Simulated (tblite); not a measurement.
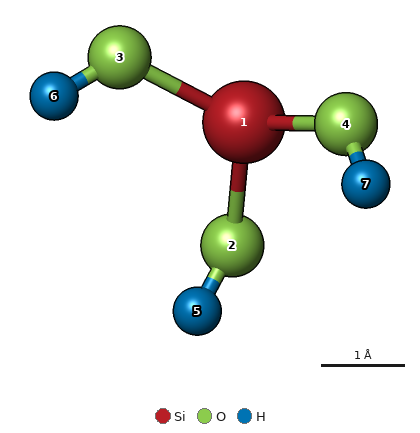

Fig. 1: The structure as given in the input (ball-and-stick view, seen at a tilt; atoms are numbered from 1 in the order of the input).

**Run report: SiH₃O₃, geometry relaxation**

The run: geometry relaxation of SiH₃O₃, multiplicity 2, SMILES O[Si](O)O. Method and program: GFN2-xTB geometry optimisation, gas phase (tblite 0.8.0).

**The input**
```
{"job": {"kind": "relax", "xc": "GFN2-xTB", "basis": "xTB"}, "charge": 0, "multiplicity": 2}
Si    -1.436168     0.588969    -0.332641
O     -1.231276     0.528135     1.431212
O     -1.346237     2.186539    -1.074373
O     -0.636045    -0.707666    -1.220042
H     -0.464844     0.796845     1.919449
H     -0.729080     2.875596    -0.802254
H      0.228974    -1.103034    -1.046112
```

The first line tells a small driver script what to run in tblite; the rest is the geometry in Å.

Machine: 1 CPU thread, shared host.

Launched with:
```bash
OMP_NUM_THREADS=1 python <driver script> task.json out
```

**What the program printed**
```
step      E/eV     max force
  0    -421.32165    3.122
  1    -421.62575    2.057
  2    -421.93557    2.721
  3    -422.05100    0.786
  4    -422.07703    0.386
  5    -422.09104    0.399
  6    -422.10025    0.404
  7    -422.13165    0.546
  8    -422.15007    0.437
  9    -422.16255    0.522
 10    -422.17533    0.406
 11    -422.18375    0.348
 12    -422.18816    0.244
 13    -422.19091    0.185
 14    -422.19380    0.250
 15    -422.19819    0.262
 16    -422.20219    0.211
 17    -422.20403    0.099
 18    -422.20458    0.039
 19    -422.20471    0.048
 20    -422.20485    0.053
 21    -422.20514    0.051
 22    -422.20550    0.051
 23    -422.20579    0.045
 24    -422.20596    0.036
 25    -422.20612    0.044
 26    -422.20647    0.064
 27    -422.20759    0.095
 28    -422.18193    1.285
 29    -422.20919    0.188
 30    -422.21085    0.173
 31    -422.19927    0.544
 32    -422.21730    0.516
 33    -422.22250    0.280
 34    -422.20796    1.681
 35    -422.23732    0.242
 36    -422.24735    0.118
 37    -422.19305    2.194
 38    -422.25415    0.161
 39    -422.25858    0.211
 40    -422.24070    1.491
 41    -422.26507    0.265
 42    -422.26811    0.315
 43    -422.27203    0.744
 44    -422.27628    0.374
 45    -422.28004    0.212
 46    -422.29066    0.140
 47    -422.29216    0.734
 48    -422.30265    0.187
 49    -422.30838    0.146
 50    -422.27538    1.305
 51    -422.31336    0.238
 52    -422.31610    0.188
 53    -422.29012    0.999
 54    -422.31991    0.157
 55    -422.32235    0.156
 56    -422.30623    1.123
 57    -422.32775    0.162
 58    -422.33100    0.196
 59    -422.32310    1.212
 60    -422.34075    0.236
 61    -422.34532    0.276
 62    -422.34875    0.974
 63    -422.35787    0.184
 64    -422.36030    0.193
 65    -422.36325    0.211
 66    -422.36455    0.128
 67    -422.36739    0.113
 68    -422.36938    0.100
 69    -422.37120    0.135
 70    -422.37334    0.208
 71    -422.37653    0.251
 72    -422.37867    0.271
 73    -422.38169    0.195
 74    -422.38431    0.409
 75    -422.38955    0.270
 76    -422.39419    0.261
 77    -422.39455    0.291
 78    -422.39674    0.112
 79    -422.39730    0.089
 80    -422.39810    0.106
 81    -422.39853    0.117
 82    -422.39891    0.114
 83    -422.39929    0.047
 84    -422.39943    0.035
 85    -422.39956    0.019
 86    -422.39958    0.025
 87    -422.39961    0.021
 88    -422.39963    0.016
 89    -422.39964    0.013
 90    -422.39965    0.014
 91    -422.39967    0.015
 92    -422.39970    0.024
 93    -422.39977    0.033
 94    -422.39987    0.035
 95    -422.40000    0.039
 96    -422.40011    0.028
 97    -422.40017    0.025
 98    -422.40019    0.015
 99    -422.40020    0.030
100    -422.40022    0.018
101    -422.40026    0.021
102    -422.40038    0.029
103    -422.40054    0.038
104    -422.40068    0.017
105    -422.40076    0.023
106    -422.40076    0.028
107    -422.40078    0.005
```

**Trajectory as extended XYZ (Å, eV, eV/Å), 28 frames, from step=0 to step=107**
```
7
Properties=species:S:1:pos:R:3:forces:R:3 step=0 energy=-421.32165
Si   -1.4362    0.5890   -0.3326    1.1980   0.1330   0.2480
O    -1.2313    0.5281    1.4312   -0.6190  -0.0350  -3.0600
O    -1.3462    2.1865   -1.0744    0.2360  -2.3560   1.2430
O    -0.6360   -0.7077   -1.2200   -0.8570   2.0120   1.3530
H    -0.4648    0.7968    1.9194    0.4890   0.2040  -0.0380
H    -0.7291    2.8756   -0.8023   -0.0960  -0.3550   0.0660
H     0.2290   -1.1030   -1.0461   -0.3500   0.3970   0.1870
7
Properties=species:S:1:pos:R:3:forces:R:3 step=4 energy=-422.07703
Si   -1.3858    0.5941   -0.3224   -0.3160  -0.1110   0.1080
O    -1.2158    0.5428    1.2970    0.1960   0.0500  -0.0680
O    -1.3110    2.0722   -0.9970    0.1490  -0.1740   0.0470
O    -0.6562   -0.6048   -1.1420    0.0100   0.2140   0.0140
H    -0.4822    0.7932    1.8762   -0.0870  -0.0100  -0.3760
H    -0.7484    2.8287   -0.8020    0.0740  -0.2100   0.1040
H     0.1846   -1.0608   -1.0345   -0.0250   0.2420   0.1720
7
Properties=species:S:1:pos:R:3:forces:R:3 step=8 energy=-422.15007
Si   -1.4904    0.5635   -0.3136    0.3880   0.1220  -0.1600
O    -1.2106    0.5329    1.2798   -0.3220  -0.1810   0.2050
O    -1.2742    2.0192   -0.9972   -0.2050   0.0920  -0.1680
O    -0.6562   -0.5462   -1.1549   -0.1100  -0.1430  -0.1470
H    -0.4495    0.8128    1.7837    0.2460   0.1220  -0.0920
H    -0.7140    2.7578   -0.7563    0.0530  -0.1520   0.1790
H     0.1803   -0.9746   -0.9662   -0.0510   0.1390   0.1830
7
Properties=species:S:1:pos:R:3:forces:R:3 step=12 energy=-422.18816
Si   -1.4943    0.5623   -0.3190   -0.0600  -0.0060  -0.0140
O    -1.2290    0.5140    1.2926    0.1530   0.0710  -0.1760
O    -1.2840    2.0155   -1.0166   -0.0570   0.0740   0.0980
O    -0.6680   -0.5435   -1.1780    0.0080  -0.0820   0.0910
H    -0.4217    0.8306    1.7143   -0.0960  -0.0290  -0.0990
H    -0.6902    2.7018   -0.7095    0.0270  -0.0140   0.0590
H     0.1726   -0.9153   -0.9086    0.0230  -0.0150   0.0420
7
Properties=species:S:1:pos:R:3:forces:R:3 step=16 energy=-422.20219
Si   -1.5226    0.5576   -0.3441   -0.0480  -0.0020  -0.1460
O    -1.2151    0.5130    1.2523   -0.1530  -0.0720   0.0320
O    -1.3052    2.0308   -0.9982   -0.0390   0.0480   0.0400
O    -0.6742   -0.5607   -1.1655   -0.0110  -0.0420  -0.0070
H    -0.4080    0.8439    1.6434    0.1760   0.0900   0.0750
H    -0.6640    2.6570   -0.6586    0.0200   0.0510   0.0030
H     0.1745   -0.8762   -0.8540    0.0560  -0.0730   0.0040
7
Properties=species:S:1:pos:R:3:forces:R:3 step=20 energy=-422.20485
Si   -1.5170    0.5596   -0.3526    0.0040  -0.0100   0.0160
O    -1.2163    0.5136    1.2498    0.0150   0.0020   0.0070
O    -1.3141    2.0429   -0.9900    0.0100   0.0040   0.0290
O    -0.6733   -0.5727   -1.1614    0.0290   0.0130  -0.0030
H    -0.4082    0.8461    1.6504   -0.0280   0.0110  -0.0440
H    -0.6651    2.6690   -0.6613   -0.0070   0.0000  -0.0060
H     0.1794   -0.8930   -0.8596   -0.0220  -0.0190   0.0000
7
Properties=species:S:1:pos:R:3:forces:R:3 step=24 energy=-422.20596
Si   -1.5177    0.5552   -0.3530   -0.0050   0.0120  -0.0110
O    -1.2197    0.5087    1.2501    0.0280  -0.0220  -0.0080
O    -1.3176    2.0454   -0.9731   -0.0130   0.0110  -0.0190
O    -0.6649   -0.5683   -1.1655    0.0170   0.0250  -0.0060
H    -0.4089    0.8597    1.6267   -0.0040   0.0160   0.0260
H    -0.6619    2.6716   -0.6576   -0.0030  -0.0240   0.0070
H     0.1761   -0.9069   -0.8524   -0.0190  -0.0190   0.0100
7
Properties=species:S:1:pos:R:3:forces:R:3 step=28 energy=-422.18193
Si   -1.5426    0.5505   -0.3769    0.1610  -0.1530   0.1100
O    -1.1664    0.4252    1.2194    0.5250   0.5290  -0.0380
O    -1.3741    2.0788   -0.9073   -0.0530  -0.0460   0.0660
O    -0.5749   -0.4689   -1.2124    0.8420  -0.6460   0.4560
H    -0.4247    0.9893    1.5114   -0.5380  -0.4260   0.0420
H    -0.6369    2.6138   -0.6016    0.0090   0.0640  -0.0890
H     0.1050   -1.0234   -0.7573   -0.9460   0.6780  -0.5460
7
Properties=species:S:1:pos:R:3:forces:R:3 step=32 energy=-422.21730
Si   -1.5199    0.5545   -0.3630    0.0250  -0.0450   0.0030
O    -1.1761    0.4494    1.2327    0.1750   0.1350   0.0010
O    -1.3597    2.0682   -0.9346   -0.0460  -0.0260   0.0680
O    -0.5947   -0.4914   -1.2049    0.4060  -0.2460   0.0810
H    -0.4298    0.9481    1.5841   -0.1520  -0.0870   0.0510
H    -0.6526    2.6458   -0.6361    0.0210   0.0240  -0.0560
H     0.1181   -1.0091   -0.8030   -0.4290   0.2460  -0.1480
7
Properties=species:S:1:pos:R:3:forces:R:3 step=36 energy=-422.24735
Si   -1.4884    0.5547   -0.3611    0.0320  -0.0990  -0.0300
O    -1.1277    0.4247    1.2274    0.0090  -0.0240   0.0090
O    -1.3856    2.0743   -0.9189   -0.0550  -0.0060   0.0650
O    -0.5243   -0.4426   -1.2303    0.0820   0.0770  -0.0360
H    -0.4697    0.9833    1.6446   -0.0080   0.0350   0.0290
H    -0.6663    2.6597   -0.6684    0.0530   0.0000  -0.0660
H     0.0473   -1.0888   -0.8180   -0.1130   0.0180   0.0280
7
Properties=species:S:1:pos:R:3:forces:R:3 step=40 energy=-422.24070
Si   -1.4423    0.5406   -0.3629   -0.0030   0.1140  -0.0900
O    -1.0578    0.3855    1.2189    0.4160   0.4040   0.3740
O    -1.4308    2.0793   -0.8746    0.2710   0.1670   0.1390
O    -0.4127   -0.3675   -1.2702    0.4600  -1.1140   0.8780
H    -0.5264    1.0448    1.7038   -0.4240  -0.4610  -0.3920
H    -0.6742    2.6670   -0.7149   -0.2560  -0.2820  -0.1450
H    -0.0703   -1.1844   -0.8248   -0.4640   1.1710  -0.7640
7
Properties=species:S:1:pos:R:3:forces:R:3 step=44 energy=-422.27628
Si   -1.4469    0.5420   -0.3611   -0.0360   0.0650   0.0160
O    -1.0659    0.3935    1.2229    0.1280   0.0220   0.1080
O    -1.4236    2.0775   -0.8739    0.0420   0.0720   0.0430
O    -0.4277   -0.3814   -1.2579    0.1590  -0.1930   0.2780
H    -0.5225    1.0302    1.6977   -0.1390  -0.0870  -0.1260
H    -0.6730    2.6631   -0.7208   -0.0310  -0.1180  -0.0920
H    -0.0552   -1.1595   -0.8317   -0.1230   0.2400  -0.2270
7
Properties=species:S:1:pos:R:3:forces:R:3 step=48 energy=-422.30265
Si   -1.4154    0.5420   -0.3355   -0.0100  -0.0200   0.0650
O    -1.0038    0.3583    1.2391   -0.0170  -0.1060  -0.0070
O    -1.4488    2.0815   -0.8205   -0.1410   0.0130   0.0100
O    -0.3488   -0.3258   -1.2355   -0.0910   0.1410   0.0250
H    -0.5911    1.0490    1.7535   -0.0220   0.0850   0.0210
H    -0.6763    2.6487   -0.8282    0.1740  -0.0030  -0.0680
H    -0.1305   -1.1883   -0.8977    0.1080  -0.1090  -0.0450
7
Properties=species:S:1:pos:R:3:forces:R:3 step=52 energy=-422.31610
Si   -1.4038    0.5455   -0.3055    0.0000  -0.0210   0.0200
O    -0.9715    0.3344    1.2611   -0.0450  -0.0410  -0.0420
O    -1.4561    2.0866   -0.7924   -0.0400   0.0040   0.0910
O    -0.3169   -0.2908   -1.2075   -0.0900   0.1240  -0.1100
H    -0.6372    1.0524    1.7911   -0.0110   0.1100   0.0980
H    -0.6741    2.6317   -0.9115    0.0860  -0.0870  -0.0590
H    -0.1551   -1.1945   -0.9600    0.0990  -0.0890   0.0010
7
Properties=species:S:1:pos:R:3:forces:R:3 step=56 energy=-422.30623
Si   -1.3918    0.5495   -0.2386    0.0740  -0.0640  -0.0680
O    -0.9121    0.3005    1.3112    0.0440   0.6070   0.2880
O    -1.4580    2.0939   -0.7286    0.9210   0.4690  -0.2120
O    -0.2780   -0.2123   -1.1708   -0.0220  -0.8050  -0.1560
H    -0.7372    1.0590    1.8842   -0.1340  -0.4220  -0.2270
H    -0.6563    2.5493   -1.0884   -0.8730  -0.5960   0.3810
H    -0.1813   -1.1744   -1.0938   -0.0100   0.8110  -0.0060
7
Properties=species:S:1:pos:R:3:forces:R:3 step=60 energy=-422.34075
Si   -1.3993    0.5453   -0.2560    0.0300  -0.0320  -0.0340
O    -0.9353    0.3210    1.3002   -0.0070   0.0390  -0.0170
O    -1.4493    2.0906   -0.7392    0.1800   0.1310   0.0730
O    -0.3035   -0.2330   -1.1963   -0.0420  -0.1860  -0.0980
H    -0.7128    1.0586    1.8630   -0.0440   0.0410   0.0520
H    -0.6550    2.5508   -1.0384   -0.1490  -0.1820   0.0190
H    -0.1595   -1.1680   -1.0580    0.0330   0.1890   0.0050
7
Properties=species:S:1:pos:R:3:forces:R:3 step=64 energy=-422.36030
Si   -1.4059    0.5389   -0.2348    0.0030   0.0130  -0.0110
O    -0.9266    0.3322    1.3188    0.0430  -0.0500   0.0030
O    -1.4287    2.0978   -0.6877    0.1840   0.0560   0.0160
O    -0.3283   -0.2056   -1.2241   -0.0430  -0.0390  -0.0140
H    -0.7615    1.0735    1.8980   -0.0580   0.0110  -0.0290
H    -0.6331    2.4580   -1.0937   -0.1460  -0.0330  -0.0030
H    -0.1306   -1.1295   -1.1011    0.0180   0.0410   0.0380
7
Properties=species:S:1:pos:R:3:forces:R:3 step=68 energy=-422.36938
Si   -1.4098    0.5339   -0.2113    0.0000   0.0060  -0.0190
O    -0.9249    0.3192    1.3415    0.0310   0.0000  -0.0480
O    -1.3756    2.1084   -0.6208    0.0430   0.0100   0.0350
O    -0.3606   -0.1929   -1.2391    0.0450  -0.0350  -0.0440
H    -0.8155    1.0926    1.8916   -0.0220  -0.0390   0.0410
H    -0.6363    2.4048   -1.1542   -0.0500   0.0290  -0.0490
H    -0.0919   -1.1006   -1.1323   -0.0470   0.0290   0.0830
7
Properties=species:S:1:pos:R:3:forces:R:3 step=72 energy=-422.37867
Si   -1.3834    0.5346   -0.2233    0.0090   0.0500   0.0250
O    -0.9026    0.3028    1.3298    0.0250   0.1840   0.0750
O    -1.3241    2.1245   -0.5653    0.0710   0.1100  -0.0820
O    -0.3535   -0.2134   -1.2563    0.0190  -0.0580   0.0280
H    -0.8566    1.0793    1.8934   -0.0190  -0.2510  -0.1010
H    -0.6905    2.4581   -1.2036   -0.0950  -0.1020   0.0370
H    -0.1040   -1.1205   -1.0995   -0.0100   0.0660   0.0180
7
Properties=species:S:1:pos:R:3:forces:R:3 step=76 energy=-422.39419
Si   -1.3659    0.5793   -0.2191    0.0170   0.0050   0.0890
O    -0.8262    0.2968    1.3048   -0.0140   0.0790   0.1220
O    -1.2713    2.1709   -0.5559    0.1390   0.0700  -0.2090
O    -0.3679   -0.1999   -1.2582   -0.0640   0.1030  -0.0250
H    -0.9259    0.9710    1.9774   -0.0040  -0.1300  -0.1620
H    -0.7473    2.4402   -1.3143   -0.1240  -0.0370   0.1530
H    -0.1103   -1.0929   -1.0595    0.0500  -0.0900   0.0320
7
Properties=species:S:1:pos:R:3:forces:R:3 step=80 energy=-422.39810
Si   -1.3593    0.5973   -0.2136    0.0050  -0.0110   0.0040
O    -0.8056    0.2882    1.2989   -0.0010  -0.0030   0.0130
O    -1.2355    2.1888   -0.5513    0.0480   0.0080  -0.0660
O    -0.3878   -0.1997   -1.2635   -0.0010  -0.0990   0.0360
H    -0.9525    0.9300    1.9881   -0.0030  -0.0050  -0.0080
H    -0.7739    2.4416   -1.3500   -0.0350   0.0080   0.0490
H    -0.1001   -1.0808   -1.0332   -0.0120   0.1020  -0.0270
7
Properties=species:S:1:pos:R:3:forces:R:3 step=84 energy=-422.39943
Si   -1.3553    0.6071   -0.2152   -0.0340  -0.0030  -0.0110
O    -0.7997    0.2797    1.2925    0.0010   0.0010  -0.0100
O    -1.1978    2.1990   -0.5431    0.0040  -0.0030   0.0250
O    -0.4158   -0.2154   -1.2711    0.0140  -0.0200   0.0020
H    -0.9702    0.9057    1.9899    0.0060   0.0090   0.0180
H    -0.7961    2.4574   -1.3692    0.0060   0.0060  -0.0160
H    -0.0797   -1.0681   -1.0086    0.0040   0.0100  -0.0070
7
Properties=species:S:1:pos:R:3:forces:R:3 step=88 energy=-422.39963
Si   -1.3592    0.6066   -0.2188    0.0040  -0.0010  -0.0010
O    -0.8045    0.2786    1.2892   -0.0100  -0.0060  -0.0060
O    -1.1844    2.1997   -0.5356    0.0030   0.0020   0.0010
O    -0.4274   -0.2250   -1.2748   -0.0010   0.0160   0.0000
H    -0.9719    0.9064    1.9862    0.0080   0.0010   0.0010
H    -0.8000    2.4634   -1.3685   -0.0050  -0.0040  -0.0020
H    -0.0672   -1.0643   -1.0025    0.0020  -0.0090   0.0070
7
Properties=species:S:1:pos:R:3:forces:R:3 step=92 energy=-422.39970
Si   -1.3601    0.6066   -0.2209    0.0040   0.0090  -0.0040
O    -0.8077    0.2760    1.2867   -0.0100  -0.0100   0.0100
O    -1.1816    2.2001   -0.5335    0.0030   0.0100  -0.0070
O    -0.4241   -0.2240   -1.2735    0.0100  -0.0220  -0.0030
H    -0.9689    0.9060    1.9830    0.0050   0.0050   0.0080
H    -0.8034    2.4656   -1.3688   -0.0080  -0.0070   0.0040
H    -0.0690   -1.0650   -0.9976   -0.0030   0.0140  -0.0080
7
Properties=species:S:1:pos:R:3:forces:R:3 step=96 energy=-422.40011
Si   -1.3641    0.6063   -0.2298    0.0130   0.0230   0.0080
O    -0.8485    0.2580    1.2862   -0.0060   0.0170   0.0040
O    -1.1516    2.2021   -0.5185    0.0080  -0.0010  -0.0090
O    -0.4239   -0.2286   -1.2763    0.0010  -0.0100   0.0080
H    -0.9509    0.9135    1.9711   -0.0040  -0.0100  -0.0180
H    -0.8202    2.4726   -1.3719   -0.0150  -0.0100   0.0200
H    -0.0554   -1.0585   -0.9855    0.0030  -0.0070  -0.0130
7
Properties=species:S:1:pos:R:3:forces:R:3 step=100 energy=-422.40022
Si   -1.3634    0.6072   -0.2323   -0.0050  -0.0110  -0.0080
O    -0.8577    0.2547    1.2850    0.0030   0.0100   0.0080
O    -1.1433    2.2033   -0.5128    0.0160   0.0040  -0.0060
O    -0.4265   -0.2346   -1.2763    0.0110  -0.0080   0.0020
H    -0.9490    0.9170    1.9645   -0.0040  -0.0010   0.0020
H    -0.8254    2.4783   -1.3694   -0.0110  -0.0060   0.0100
H    -0.0494   -1.0604   -0.9834   -0.0100   0.0110  -0.0080
7
Properties=species:S:1:pos:R:3:forces:R:3 step=104 energy=-422.40068
Si   -1.3509    0.6066   -0.2377   -0.0170   0.0010   0.0000
O    -0.8763    0.2516    1.2876    0.0000   0.0020   0.0110
O    -1.1100    2.2039   -0.4968    0.0080  -0.0010  -0.0140
O    -0.4026   -0.2324   -1.2741    0.0050  -0.0140   0.0040
H    -0.9576    0.9242    1.9582    0.0010   0.0000   0.0080
H    -0.8553    2.4885   -1.3706   -0.0020   0.0070   0.0050
H    -0.0620   -1.0769   -0.9913    0.0050   0.0050  -0.0130
7
Properties=species:S:1:pos:R:3:forces:R:3 step=107 energy=-422.40078
Si   -1.3503    0.6059   -0.2376   -0.0010   0.0010   0.0000
O    -0.8824    0.2519    1.2900    0.0000   0.0000   0.0000
O    -1.1022    2.2027   -0.4951    0.0010  -0.0010  -0.0030
O    -0.4022   -0.2340   -1.2737   -0.0010   0.0050  -0.0020
H    -0.9588    0.9265    1.9592    0.0010   0.0000   0.0000
H    -0.8596    2.4918   -1.3706   -0.0010   0.0000   0.0020
H    -0.0593   -1.0793   -0.9970    0.0020  -0.0040   0.0020
```

**Results in brief**

```csv
quantity,value
outcome,converged
total energy,−422.4008 eV
wall time,0.79 s
peak memory,0.18 GiB
```

Hardware used: one thread of Arm Neoverse V1. The machine was shared with other jobs.
